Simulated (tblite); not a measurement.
**Geometry relaxation, with input and output: SiHBr₂ (charge −1)**

System: SiHBr₂, charge −1, SMILES Br[SiH-]Br.
Method: GFN2-xTB geometry optimisation, gas phase (tblite 0.8.0).

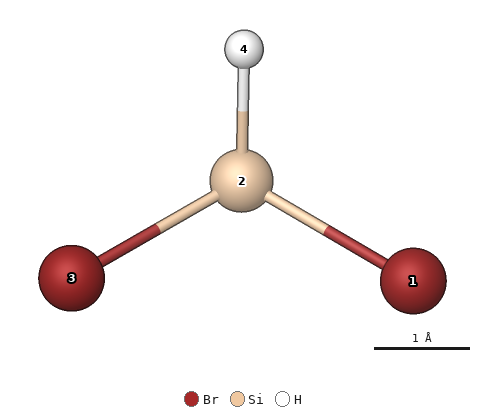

Figure 1. The structure as given in the input (ball-and-stick view, seen on its broad side; atoms are numbered from 1 in the order of the input). Bond lengths as drawn: Br–Si 2.20 to 2.21 Å and H–Si 1.49 Å.

## The input
```
{"job": {"xc": "GFN2-xTB", "basis": "xTB", "kind": "relax"}, "charge": -1, "multiplicity": 1}
Br    -2.809100     0.082600    -2.088900
Si    -0.825200    -0.605300    -1.439800
Br     0.736100     0.529900    -2.524500
H     -0.675700    -0.327200     0.013500
```

The first line tells a small driver script what to run in tblite; the rest is the geometry in Å.

Machine: 1 CPU thread, shared host.

Run as:
```bash
OMP_NUM_THREADS=1 python <driver script> task.json out
```

## Log
```
step      E/eV     max force
  0    -290.40277    3.307
  1    -290.61806    2.432
  2    -290.90369    0.896
  3    -290.95515    0.557
  4    -290.96987    0.527
  5    -290.98418    0.443
  6    -291.00652    0.341
  7    -291.02268    0.342
  8    -291.02912    0.265
  9    -291.03163    0.154
 10    -291.03252    0.075
 11    -291.03289    0.071
 12    -291.03328    0.078
 13    -291.03399    0.122
 14    -291.03518    0.157
 15    -291.03648    0.129
 16    -291.03710    0.049
 17    -291.03718    0.008
 18    -291.03718    0.003
```

## Trajectory as extended XYZ (Å, eV, eV/Å), 12 frames, from step=0 to step=18
```
4
Properties=species:S:1:pos:R:3:forces:R:3 step=0 energy=-290.40277
Br   -2.8091    0.0826   -2.0889   -1.5310   1.0290  -0.2720
Si   -0.8252   -0.6053   -1.4398    0.6920  -3.1040   0.9070
Br    0.7361    0.5299   -2.5245    0.9690   1.2340  -0.4910
H    -0.6757   -0.3272    0.0135   -0.1310   0.8410  -0.1440
4
Properties=species:S:1:pos:R:3:forces:R:3 step=1 energy=-290.61806
Br   -2.8310    0.0973   -2.0928   -0.8750   0.7290  -0.0630
Si   -0.8153   -0.6496   -1.4268    0.4180  -2.3620   0.4000
Br    0.7499    0.5475   -2.5315    0.5740   0.8670  -0.2090
H    -0.6776   -0.3152    0.0114   -0.1160   0.7660  -0.1270
4
Properties=species:S:1:pos:R:3:forces:R:3 step=3 energy=-290.95515
Br   -2.8924    0.1515   -2.0938    0.1810   0.0240   0.2430
Si   -0.7842   -0.8289   -1.3988    0.0160  -0.2850  -0.0340
Br    0.7902    0.6114   -2.5426   -0.1070  -0.0030   0.2730
H    -0.6875   -0.2541   -0.0045   -0.0900   0.2640  -0.4820
4
Properties=species:S:1:pos:R:3:forces:R:3 step=4 energy=-290.96987
Br   -2.8973    0.1597   -2.0886    0.2410  -0.0560   0.2480
Si   -0.7794   -0.8605   -1.3954   -0.0200  -0.0180  -0.0450
Br    0.7936    0.6204   -2.5383   -0.1430  -0.0940   0.2900
H    -0.6909   -0.2397   -0.0173   -0.0790   0.1680  -0.4930
4
Properties=species:S:1:pos:R:3:forces:R:3 step=6 energy=-291.00652
Br   -2.8851    0.1685   -2.0582    0.2110  -0.1510   0.1800
Si   -0.7728   -0.9153   -1.3942   -0.0700   0.2790  -0.1830
Br    0.7875    0.6273   -2.5055   -0.1100  -0.1830   0.2140
H    -0.7034   -0.2005   -0.0817   -0.0320   0.0540  -0.2110
4
Properties=species:S:1:pos:R:3:forces:R:3 step=8 energy=-291.02912
Br   -2.8559    0.1581   -2.0272   -0.0090  -0.0710   0.0510
Si   -0.7769   -0.9122   -1.4097   -0.0370   0.0320  -0.2600
Br    0.7712    0.6124   -2.4695    0.0400  -0.0630   0.0420
H    -0.7123   -0.1783   -0.1333    0.0050   0.1030   0.1670
4
Properties=species:S:1:pos:R:3:forces:R:3 step=9 energy=-291.03163
Br   -2.8524    0.1533   -2.0252   -0.0590  -0.0290   0.0310
Si   -0.7795   -0.9019   -1.4176   -0.0130  -0.0350  -0.1490
Br    0.7698    0.6072   -2.4671    0.0710  -0.0120   0.0130
H    -0.7119   -0.1786   -0.1297    0.0010   0.0760   0.1040
4
Properties=species:S:1:pos:R:3:forces:R:3 step=11 energy=-291.03289
Br   -2.8548    0.1507   -2.0237   -0.0650  -0.0160   0.0240
Si   -0.7806   -0.8997   -1.4251    0.0000   0.0150   0.0070
Br    0.7731    0.6053   -2.4664    0.0710   0.0010   0.0060
H    -0.7116   -0.1764   -0.1245   -0.0060  -0.0010  -0.0370
4
Properties=species:S:1:pos:R:3:forces:R:3 step=13 energy=-291.03399
Br   -2.8639    0.1477   -2.0171   -0.0460  -0.0200   0.0160
Si   -0.7810   -0.9020   -1.4315    0.0000   0.0860   0.0860
Br    0.7842    0.6048   -2.4626    0.0530  -0.0080   0.0030
H    -0.7131   -0.1704   -0.1284   -0.0060  -0.0580  -0.1050
4
Properties=species:S:1:pos:R:3:forces:R:3 step=14 energy=-291.03518
Br   -2.8763    0.1428   -2.0089   -0.0260  -0.0190   0.0080
Si   -0.7817   -0.9009   -1.4377    0.0000   0.1100   0.1120
Br    0.7991    0.6034   -2.4581    0.0310  -0.0120   0.0010
H    -0.7150   -0.1653   -0.1351   -0.0040  -0.0790  -0.1210
4
Properties=species:S:1:pos:R:3:forces:R:3 step=16 energy=-291.03710
Br   -2.9011    0.1318   -1.9933    0.0020  -0.0040  -0.0030
Si   -0.7839   -0.8910   -1.4460    0.0000   0.0350   0.0340
Br    0.8293    0.5994   -2.4500   -0.0040  -0.0060   0.0010
H    -0.7182   -0.1601   -0.1504    0.0020  -0.0250  -0.0330
4
Properties=species:S:1:pos:R:3:forces:R:3 step=18 energy=-291.03718
Br   -2.9004    0.1317   -1.9941   -0.0010   0.0000  -0.0010
Si   -0.7840   -0.8889   -1.4447    0.0000   0.0000   0.0000
Br    0.8284    0.5990   -2.4504   -0.0010  -0.0010   0.0020
H    -0.7179   -0.1617   -0.1504    0.0030   0.0000   0.0000
```

## Results in brief

| quantity | value |
| --- | --- |
| outcome | converged |
| total energy | −291.0372 eV |
| peak memory | 0.18 GiB |

Time and hardware: the GFN2-xTB geometry optimisation behind this (4 atoms in its input) took 0.14 s of wall time on one thread of Arm Neoverse N1. The machine was shared with other jobs, which can slow a run.
